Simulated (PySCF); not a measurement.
**What a change does: excited-state calculation on C5H5Al**

System: C5H5Al, SMILES C#[C][Al]([CH3])[C]#C.
Method of run 1: TDDFT LDA/def2-SVPD, vertical, gas phase, core orbitals frozen in the response (PySCF 2.14.0).

The geometry comes from this level: PBE0-D3(BJ)/def2-SVP. Text and figures count atoms from 1; the logs count them from 0 in places.

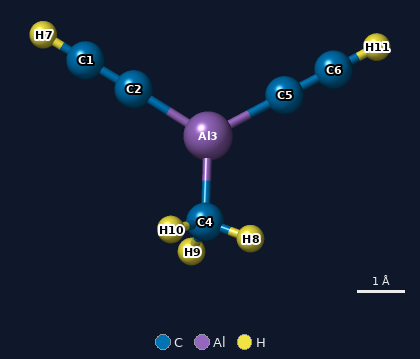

The structure (ball-and-stick view, seen at a tilt; atoms are numbered from 1 in the order of the input). Sticks mark near contacts.

### Input file, run 1
```
{"job": {"kind": "uv", "xc": "LDA", "basis": "def2-SVPD", "ip": true}, "charge": 0, "multiplicity": 1}
C      1.771996     2.510192     0.313861
C      1.078614     1.517692     0.150451
Al    -0.048210    -0.010036    -0.080163
C     -1.973873     0.186750    -0.230017
C      0.797837    -1.721827    -0.184357
C      1.330272    -2.819181    -0.254682
H      2.390651     3.379840     0.453377
H     -2.505945    -0.763533    -0.069403
H     -2.238124     0.546762    -1.239757
H     -2.365636     0.932408     0.480771
H      1.801193    -3.785008    -0.316393
```

The first line tells a small driver script what to run in PySCF; the rest is the geometry in Å.

Command:
```bash
OMP_NUM_THREADS=1 python <driver script> task.json out
```

Hardware: 1 CPU thread, shared host.

### Output (run 1)
```
coarse grid: 10160 points
cycle   1  E = -432.5358131784  dE =  3.263e-01  |g| = 7.512e-01  |ddm| = 8.382e+00
cycle   2  E = -432.2277441680  dE =  3.081e-01  |g| = 1.245e+00  |ddm| = 3.132e+00
cycle   3  E = -432.6245434102  dE = -3.968e-01  |g| = 5.022e-01  |ddm| = 2.175e+00
cycle   4  E = -432.6959987687  dE = -7.146e-02  |g| = 4.930e-02  |ddm| = 5.941e-01
cycle   5  E = -432.6963404880  dE = -3.417e-04  |g| = 3.434e-02  |ddm| = 1.180e-01
cycle   6  E = -432.6966896868  dE = -3.492e-04  |g| = 2.186e-03  |ddm| = 5.479e-02
cycle   7  E = -432.6966907449  dE = -1.058e-06  |g| = 1.302e-03  |ddm| = 6.353e-03
final grid: 94792 points
cycle   8  E = -432.7890407328  dE = -2.457e-05  |g| = 4.695e-03  |ddm| = 8.846e-02
cycle   9  E = -432.7889900164  dE =  5.072e-05  |g| = 1.446e-02  |ddm| = 1.931e-02
cycle  10  E = -432.7890459256  dE = -5.591e-05  |g| = 1.639e-03  |ddm| = 1.424e-02
cycle  11  E = -432.7890466096  dE = -6.840e-07  |g| = 3.611e-04  |ddm| = 2.405e-03
cycle  12  E = -432.7890466390  dE = -2.939e-08  |g| = 1.697e-04  |ddm| = 8.686e-04
cycle  13  E = -432.7890466454  dE = -6.454e-09  |g| = 7.958e-05  |ddm| = 2.569e-04
cycle  14  E = -432.7890466470  dE = -1.571e-09  |g| = 1.980e-05  |ddm| = 1.009e-04
cycle  15  E = -432.7890466471  dE = -1.207e-10  |g| = 2.620e-06  |ddm| = 3.912e-05
converged SCF energy = -432.7890466471

Static polarisability (au): isotropic 85.286, principal 59.135 87.454 109.269

Singlet excitations
state   eV       nm        f      main configurations
  1   4.3408    285.6   0.00083   H->L 0.95
  2   4.3513    284.9   0.00009   H-1->L 0.95
  3   4.8562    255.3   0.09103   H-2->L 0.91
  4   5.0539    245.3   0.01827   H-3->L 0.90
  5   5.1520    240.7   0.00185   H-4->L 0.99
  6   5.9736    207.6   0.00002   H-2->L+1 0.98
  7   6.0370    205.4   0.05255   H->L+1 0.80, H-1->L+4 0.10
  8   6.1259    202.4   0.08010   H-1->L+1 0.69, H->L+4 0.18
  9   6.1858    200.4   0.00011   H-3->L+1 0.95
 10   6.4175    193.2   0.00017   H-5->L 0.57, H->L+2 0.41

Triplet excitations (Tamm-Dancoff, eV): 4.1877 4.2034 4.2234 4.3576
Vertical ionisation energy (delta-SCF) = 9.8413 eV
Vertical electron affinity (delta-SCF) = 0.3665 eV
```

Run 2 used a changed input.

### The two runs side by side

```tsv
quantity	run 1	run 2
outcome	converged	converged
total energy (hartree)	−432.789047	−435.534631
HOMO (eV)	−6.99	−9.05
LUMO (eV)	−2.70	−0.80
dipole moment (D)	0.22	0.13
lowest excitation (eV)	4.34	5.01
SCF iterations	15	13
strongest computed line (eV)	4.86	7.41
basis functions	164	164
wall time (shared host)	77 s	87 s
```

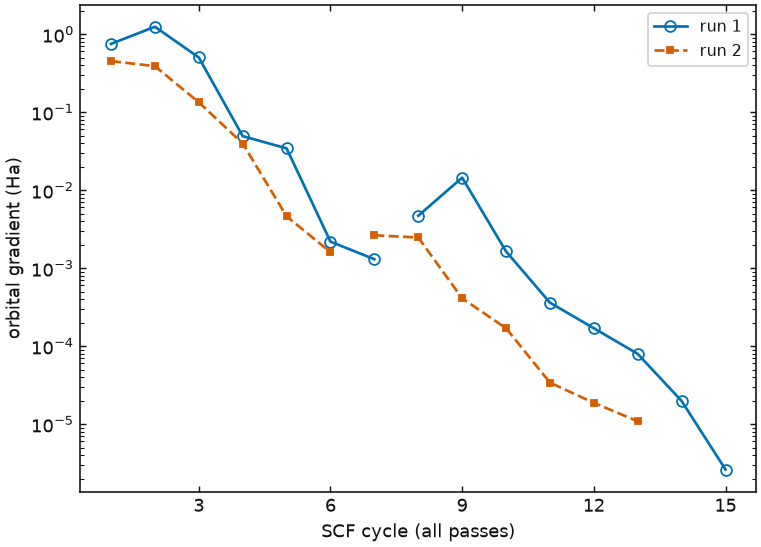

Convergence of the two runs: orbital gradient against the SCF cycle. A break in a curve parts two SCF passes (coarse and final grid). Run 1 takes 15 cycles in all, and run 2 takes 13.

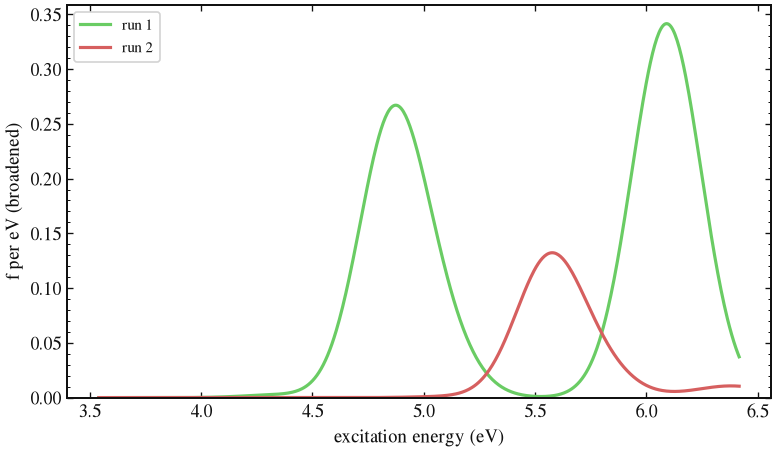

Absorption of the two runs from their computed states, each broadened by a Gaussian of 0.35 eV full width; the range ends where the shorter list of states ends.

What was changed in the input?

The change (lines with − go, lines with + come):
```diff
-"xc": "LDA"
+"xc": "BHandHLYP"
```

The total energies belong to different methods, so their difference says nothing on which is more stable or more accurate. The HOMO goes from −6.99 to −9.05 eV. The LUMO goes from −2.70 to −0.80 eV. The dipole moment goes from 0.22 to 0.13 D. The lowest excitation goes from 4.34 to 5.01 eV. The strongest computed line goes from 4.86 to 7.41 eV (the strongest in each run, whichever transition that is). The functional changes from LDA to BHandHLYP. Exact exchange removes part of the self-interaction error of semilocal functionals, which pushes filled and empty levels apart. The SCF takes 13 iterations against 15.

### Output (run 2)
```
coarse grid: 10160 points
cycle   1  E = -435.4230107131  dE =  4.140e-01  |g| = 4.514e-01  |ddm| = 6.926e+00
cycle   2  E = -435.4422252553  dE = -1.921e-02  |g| = 3.890e-01  |ddm| = 1.872e+00
cycle   3  E = -435.4789852419  dE = -3.676e-02  |g| = 1.338e-01  |ddm| = 5.796e-01
cycle   4  E = -435.4834447530  dE = -4.460e-03  |g| = 3.961e-02  |ddm| = 2.694e-01
cycle   5  E = -435.4838781704  dE = -4.334e-04  |g| = 4.614e-03  |ddm| = 1.052e-01
cycle   6  E = -435.4838842402  dE = -6.070e-06  |g| = 1.603e-03  |ddm| = 1.557e-02
final grid: 94792 points
cycle   7  E = -435.5346286868  dE = -1.126e-05  |g| = 2.636e-03  |ddm| = 5.953e-02
cycle   8  E = -435.5346289674  dE = -2.806e-07  |g| = 2.472e-03  |ddm| = 8.459e-03
cycle   9  E = -435.5346305471  dE = -1.580e-06  |g| = 4.105e-04  |ddm| = 3.708e-03
cycle  10  E = -435.5346305909  dE = -4.383e-08  |g| = 1.698e-04  |ddm| = 7.057e-04
cycle  11  E = -435.5346306031  dE = -1.219e-08  |g| = 3.405e-05  |ddm| = 3.247e-04
cycle  12  E = -435.5346306044  dE = -1.282e-09  |g| = 1.875e-05  |ddm| = 9.864e-05
cycle  13  E = -435.5346306047  dE = -2.905e-10  |g| = 1.087e-05  |ddm| = 5.114e-05
converged SCF energy = -435.5346306047

Static polarisability (au): isotropic 78.918, principal 56.242 80.101 100.412

Singlet excitations
state   eV       nm        f      main configurations
  1   5.0122    247.4   0.00000   H->L 0.82
  2   5.1142    242.4   0.00035   H-1->L 0.79
  3   5.5611    222.9   0.04582   H-2->L 0.67, H->L+2 0.15
  4   5.7797    214.5   0.00943   H-3->L 0.61, H-1->L+2 0.13
  5   6.1462    201.7   0.00001   H-2->L+2 0.58, H-3->L+6 0.15
  6   6.2058    199.8   0.00093   H-3->L+2 0.37, H-4->L 0.18, H-2->L+6 0.15
  7   6.4040    193.6   0.00355   H-4->L 0.66, H-3->L+2 0.13
  8   7.4053    167.4   0.38921   H-2->L 0.30, H->L+2 0.22, H->L+1 0.11
  9   7.4556    166.3   0.25583   H-1->L+1 0.32, H-3->L 0.27, H-1->L+2 0.09
 10   7.5494    164.2   0.06076   H->L+1 0.67, H->L+2 0.19

Triplet excitations (Tamm-Dancoff, eV): 4.3799 4.4895 4.6923 4.7858
Vertical ionisation energy (delta-SCF) = 10.0466 eV
```

Hardware for the timed runs behind this: one thread of Arm Neoverse V2. The machines were shared with other jobs.
